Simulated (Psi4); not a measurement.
## Property calculation of ZnHClO

ZnHClO, SMILES [OH][Zn][Cl], computed with SPW92/heavy-aug-cc-pVDZ, RKS, DKH2 (Psi4 1.11).

The geometry comes from this level: PBE0-D4/def2-TZVP.

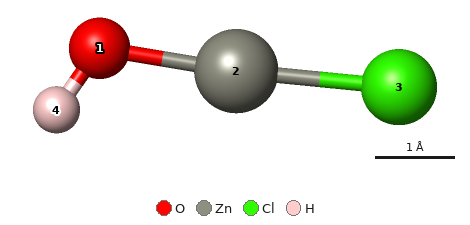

Fig. 1: The structure as given in the input (ball-and-stick view, seen on its broad side; atoms are numbered from 1 in the order of the input). Sticks mark near contacts. Bond lengths as drawn: Cl–Zn 2.08 Å, H–O 0.96 Å and O–Zn 1.77 Å.

## The input (clhozn.json)
```
{
 "schema_name": "qcschema_input",
 "schema_version": 1,
 "molecule": {
  "schema_name": "qcschema_molecule",
  "schema_version": 2,
  "symbols": ["O", "Zn", "Cl", "H"],
  "geometry": [-1.35304391, 1.67316351, -1.17295301, 0.83393614, -0.29385241, 0.40496831, 3.5851884, -2.4122354, 2.26030142, -2.96138981, 0.91897381, -1.53067816],
  "molecular_charge": 0,
  "molecular_multiplicity": 1
 },
 "driver": "energy",
 "model": {
  "method": "spw92",
  "basis": "heavy-aug-cc-pVDZ"
 },
 "keywords": {
  "reference": "rks",
  "scf_type": "pk",
  "ints_tolerance": 1e-08,
  "relativistic": "dkh",
  "dkh_order": 2,
  "scf_properties": ["MULTIPOLE(3)", "NO_OCCUPATIONS"]
 }
}
```

Command:
```bash
psi4 --qcschema clhozn.json -n 1 --memory 1600MB
```

## Output
```
Psi4 1.11 release

Relativistic analytic gradients are not implemented yet, re-routing to finite differences.

   => Loading Basis Set <=

    Name: HEAVY-AUG-CC-PVDZ
    Role: ORBITAL
    Keyword: BASIS

         ---------------------------------------------------------
                                   SCF
                              RKS Reference
                        1 Threads,   1525 MiB Core
         ---------------------------------------------------------

  ==> Geometry <==

    Molecular point group: c1
    Full point group: C1

    Geometry (in Bohr), charge = 0, multiplicity = 1:

       Center              X                  Y                   Z               Mass
    ------------   -----------------  -----------------  -----------------  -----------------
         O           -2.682253454639     2.324156490469    -1.903107874315    15.994914619570
         ZN          -0.495273404639     0.357140570469    -0.325186554315    63.929142010000
         CL           2.255978855361    -1.761242419531     1.530146555685    34.968852682000
         H           -4.290599354639     1.569966790469    -2.260833024315     1.007825032230

  Running in c1 symmetry.

  Rotational constants: A =     23.81400  B =      0.08827  C =      0.08795 [cm^-1]
  Rotational constants: A = 713925.79972  B =   2646.32155  C =   2636.54861 [MHz]
  Nuclear repulsion =  233.393095321773870

  Charge       = 0
  Multiplicity = 1
  Electrons    = 56
  Nalpha       = 28
  Nbeta        = 28

  ==> Algorithm <==

  SCF Algorithm Type is PK.
  DIIS enabled.
  MOM disabled.
  Fractional occupation disabled.
  Guess Type is SAD.
  Energy threshold   = 1.00e-06
  Density threshold  = 1.00e-06
  Integral threshold = 1.00e-08

  ==> Primary Basis <==

  Basis Set: HEAVY-AUG-CC-PVDZ
    Blend: HEAVY-AUG-CC-PVDZ
    Number of shells: 42
    Number of basis functions: 114
    Number of Cartesian functions: 128
    Spherical Harmonics?: true
    Max angular momentum: 3

  ==> DFT Potential <==

   => LibXC <=

    Version 7.1.2

   => Composite Functional: SPW92 <=

    Slater exchange

    Deriv               =              1
    GGA                 =          FALSE
    Meta                =          FALSE

    Exchange Hybrid     =          FALSE
    MP2 Hybrid          =          FALSE

   => Exchange Functionals <=

    1.0000         XC_LDA_X

   => Correlation Functionals <=

    1.0000      XC_LDA_C_PW

   => LibXC Density Thresholds  <==

    XC_LDA_C_PW:  1.00E-15
    XC_LDA_X:  1.00E-15

   => Molecular Quadrature <=

    Radial Scheme          =       TREUTLER
    Pruning Scheme         =           NONE
    Nuclear Scheme         =       TREUTLER

    Blocking Scheme        =         OCTREE
    BS radius alpha        =              1
    Pruning alpha          =              1
    Radial Points          =             75
    Spherical Points       =            302
    Total Points           =          88647
    Total Blocks           =            725
    Max Points             =            256
    Max Functions          =            114
    Weights Tolerance      =       1.00E-15

   => Loading Basis Set <=

    Name: (HEAVY-AUG-CC-PVDZ AUX)
    Role: DECON
    Keyword: BASIS_RELATIVISTIC

  ==> Integral Setup <==

  Using in-core PK algorithm.
   Calculation information:
      Number of atoms:                   4
      Number of AO shells:              42
      Number of primitives:            261
      Number of atomic orbitals:       128
      Number of basis functions:       114

      Integral cutoff                 1.00e-08
      Number of threads:                 1

  Performing in-core PK
  Using 42974580 doubles for integral storage.
  We computed 368787 shell quartets total.
  Whereas there are 408156 unique shell quartets.

  ==> DiskJK: Disk-Based J/K Matrices <==

    J tasked:                  Yes
    K tasked:                   No
    wK tasked:                  No
    Memory [MiB]:             1079
    Schwarz Cutoff:          1E-08

  Cached 100.0% of DFT collocation blocks in 0.064 [GiB].

    Computing 2-order Douglas-Kroll-Hess integrals.
    Adding Douglas-Kroll-Hess corrections to the potential integrals.
  Minimum eigenvalue in the overlap matrix is 8.6686837002E-04.
  Reciprocal condition number of the overlap matrix is 1.5717381183E-04.
    Using symmetric orthogonalization.

  ==> Pre-Iterations <==

  SCF Guess: Superposition of Atomic Densities via on-the-fly atomic UHF (no occupation information).

   -------------------------
    Irrep   Nso     Nmo
   -------------------------
     A        114     114
   -------------------------
    Total     114     114
   -------------------------

  ==> Iterations <==

                        Total Energy        Delta E     RMS |[F,P]|

   @RKS iter SAD: -2321.72103261093434   -2.32172e+03   0.00000e+00
   @RKS iter   1: -2320.97147497959259    7.49558e-01   3.83329e-02 ADIIS/DIIS
   @RKS iter   2: -2263.87587975287897    5.70956e+01   8.70190e-02 ADIIS/DIIS
   @RKS iter   3: -2322.38863328000662   -5.85128e+01   3.25305e-02 ADIIS/DIIS
   @RKS iter   4: -2324.29400152940298   -1.90537e+00   3.85144e-03 ADIIS/DIIS
   @RKS iter   5: -2324.22134961209440    7.26519e-02   5.13243e-03 ADIIS/DIIS
   @RKS iter   6: -2324.36344599356926   -1.42096e-01   1.87075e-03 ADIIS/DIIS
   @RKS iter   7: -2324.37803021015679   -1.45842e-02   3.71536e-04 ADIIS/DIIS
   @RKS iter   8: -2324.37885684809680   -8.26638e-04   1.21463e-04 ADIIS/DIIS
   @RKS iter   9: -2324.37896652388417   -1.09676e-04   3.00078e-05 DIIS
   @RKS iter  10: -2324.37897094686195   -4.42298e-06   5.48449e-06 DIIS
   @RKS iter  11: -2324.37897114291491   -1.96053e-07   8.55596e-07 DIIS
  Energy and wave function converged.

  ==> Post-Iterations <==

   Electrons on quadrature grid:
      Ntotal   =   56.0000054062 ; deviation = 5.406e-06

    Orbital Energies [Eh]
    ---------------------

    Doubly Occupied:

       1A   -348.412083     2A   -100.695304     3A    -42.491483
       4A    -37.112522     5A    -37.111906     6A    -37.110378
       7A    -18.646088     8A     -9.207588     9A     -7.014605
      10A     -7.007853    11A     -7.007726    12A     -4.771200
      13A     -3.138635    14A     -3.137207    15A     -3.135047
      16A     -0.896417    17A     -0.748219    18A     -0.502064
      19A     -0.466393    20A     -0.463260    21A     -0.456923
      22A     -0.456915    23A     -0.406461    24A     -0.355756
      25A     -0.310350    26A     -0.297075    27A     -0.289320
      28A     -0.268982

    Virtual:

      29A     -0.097766    30A     -0.041454    31A     -0.033973
      32A     -0.005113    33A      0.010546    34A      0.027251
      35A      0.028026    36A      0.061769    37A      0.075245
      38A      0.090508    39A      0.092479    40A      0.096597
      41A      0.125527    42A      0.130672    43A      0.130714
      44A      0.149136    45A      0.152099    46A      0.190031
      47A      0.195490    48A      0.211577    49A      0.233650
      50A      0.248205    51A      0.262219    52A      0.271808
      53A      0.312899    54A      0.327128    55A      0.398992
      56A      0.410940    57A      0.429824    58A      0.430736
      59A      0.479451    60A      0.624440    61A      0.671383
      62A      0.684430    63A      0.719272    64A      0.724494
      65A      0.733233    66A      0.746737    67A      0.758457
      68A      0.824767    69A      0.862846    70A      0.905822
      71A      0.940536    72A      0.940622    73A      1.063341
      74A      1.091502    75A      1.098261    76A      1.103457
      77A      1.148303    78A      1.174661    79A      1.178529
      80A      1.202137    81A      1.243196    82A      1.272025
      83A      1.352001    84A      1.403328    85A      1.543116
      86A      1.553894    87A      1.557222    88A      1.584948
      89A      1.712427    90A      1.840533    91A      1.921188
      92A      1.933731    93A      2.053915    94A      2.241513
      95A      2.311341    96A      2.364094    97A      3.035780
      98A      3.097012    99A      3.171161   100A      3.231350
     101A      3.495723   102A      3.551839   103A      3.559304
     104A      3.644247   105A      3.690132   106A      3.695541
     107A      4.056527   108A      6.386096   109A      6.386525
     110A      6.436426   111A      6.443984   112A      6.633720
     113A      6.686536   114A      6.916275

    Final Occupation by Irrep:
              A
    DOCC [    28 ]
    NA   [    28 ]
    NB   [    28 ]

  @RKS Final Energy: -2324.37897114291491

   => Energetics <=

    Nuclear Repulsion Energy =            233.3930953217738704
    One-Electron Energy =               -3701.6445547836137848
    Two-Electron Energy =                1247.3790459125000325
    DFT Exchange-Correlation Energy =    -103.5065575935747404
    Empirical Dispersion Energy =           0.0000000000000000
    VV10 Nonlocal Energy =                  0.0000000000000000
    Total Energy =                      -2324.3789711429149065

Computation Completed

Properties will be evaluated at   0.000000,   0.000000,   0.000000 [a0]

Properties computed using the SCF density matrix

 Multipole Moments:

 ------------------------------------------------------------------------------------
     Multipole            Electronic (a.u.)      Nuclear  (a.u.)        Total (a.u.)
 ------------------------------------------------------------------------------------

 L = 1.  Multiply by 2.5417464519 to convert [e a0] to [Debye]
 Dipole X            :          1.6614345           -2.2551886           -0.5937541
 Dipole Y            :         -1.1202278            0.9363147           -0.1839131
 Dipole Z            :          1.0622150           -1.2288012           -0.1665862
 Magnitude           :                                                    0.6435207

 L = 2.  Multiply by 1.3450342976 to convert [e a0^2] to [Debye ang]
 Quadrupole XX       :       -192.3199874          169.8444741          -22.4755134
 Quadrupole XY       :        131.8306175         -129.4609157            2.3697018
 Quadrupole XZ       :       -114.2367431          114.0525883           -0.1841548
 Quadrupole YY       :       -129.0724339          102.2384771          -26.8339568
 Quadrupole YZ       :         90.1243815          -88.2328196            1.8915618
 Quadrupole ZZ       :       -102.0279653           77.0612357          -24.9667296
 Traceless XX        :        -51.1798586           53.4630785            2.2832199
 Traceless YY        :         12.0676950          -14.1429185           -2.0752235
 Traceless ZZ        :         39.1121636          -39.3201600           -0.2079963

 L = 3.  Multiply by 0.7117614979 to convert [e a0^3] to [Debye ang^2]
 Octupole XXX        :         12.4085759          -41.8223707          -29.4137948
 Octupole XXY        :        -11.0473962           12.9153403            1.8679441
 Octupole XXZ        :         11.2891883          -21.1592276           -9.8700392
 Octupole XYY        :         12.4194651           -9.4146814            3.0047837
 Octupole XYZ        :        -10.9675067            8.5101282           -2.4573784
 Octupole XZZ        :          6.2378340          -11.4245726           -5.1867386
 Octupole YYY        :        -10.2841540           12.7948662            2.5107122
 Octupole YYZ        :         10.4700676           -8.3669115            2.1031561
 Octupole YZZ        :         -6.3825177            6.3964690            0.0139513
 Octupole ZZZ        :          0.5560020           -6.8249627           -6.2689607

 ------------------------------------------------------------------------------------

 Multipole Moments:

 ------------------------------------------------------------------------------------
     Multipole            Electronic (a.u.)      Nuclear  (a.u.)        Total (a.u.)
 ------------------------------------------------------------------------------------

 L = 1.  Multiply by 2.5417464519 to convert [e a0] to [Debye]
 Dipole X            :          1.6614345           -2.2551886           -0.5937541
 Dipole Y            :         -1.1202278            0.9363147           -0.1839131
 Dipole Z            :          1.0622150           -1.2288012           -0.1665862
 Magnitude           :                                                    0.6435207

 ------------------------------------------------------------------------------------
  Natural Orbital Occupations:

  Total Occupations:
  HONO-2 :   26  A    2.000
  HONO-1 :   27  A    2.000
  HONO-0 :   28  A    2.000
  LUNO+0 :   29  A    0.000
  LUNO+1 :   30  A    0.000
  LUNO+2 :   31  A    0.000
  LUNO+3 :   32  A    0.000

	total time  =        119 seconds =       1.98 minutes

    Psi4 run time: 0:01:58.88
```

## File result.json
```
{
 "driver": "energy",
 "model": {
  "method": "spw92",
  "basis": "heavy-aug-cc-pVDZ"
 },
 "success": true,
 "return_result": -2324.378971142915,
 "properties": {
  "calcinfo_nbasis": 114,
  "calcinfo_nmo": 114,
  "calcinfo_nalpha": 28,
  "calcinfo_nbeta": 28,
  "calcinfo_natom": 4,
  "nuclear_repulsion_energy": 233.39309532177387,
  "return_energy": -2324.378971142915,
  "scf_one_electron_energy": -3701.644554783614,
  "scf_two_electron_energy": 1247.3790459125,
  "scf_xc_energy": -103.50655759357474,
  "scf_dipole_moment": [-0.593754108827091, -0.18391311046853986, -0.16658617856883318],
  "scf_total_energy": -2324.378971142915,
  "scf_iterations": 11
 }
}
```

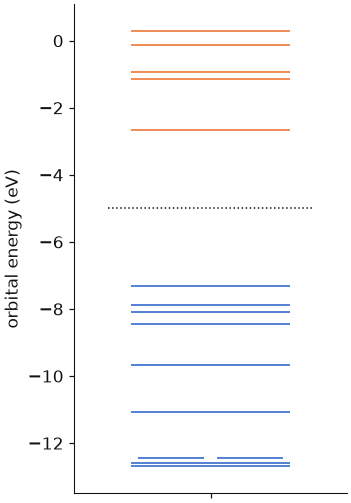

Fig. 2: Orbital energies near the frontier; the dotted line parts filled from empty levels, and levels within 0.02 eV of each other stand side by side. Highest filled −7.32 eV, lowest empty −2.66 eV, 4.66 eV apart.

## Summary

```csv
quantity,value
outcome,converged
total energy,−2324.378971 hartree
basis functions,114
HOMO,−7.32 eV
LUMO,−2.66 eV
dipole moment,1.64 D
hardware,"1 thread of Intel Xeon @ 2.50GHz (Skylake/Cascade Lake), 16 GiB of memory available, shared host"
wall time,2 min
peak memory,1.6 GiB
```

## Notes

Settings noted for this run: ints_tolerance set to 1e-08.
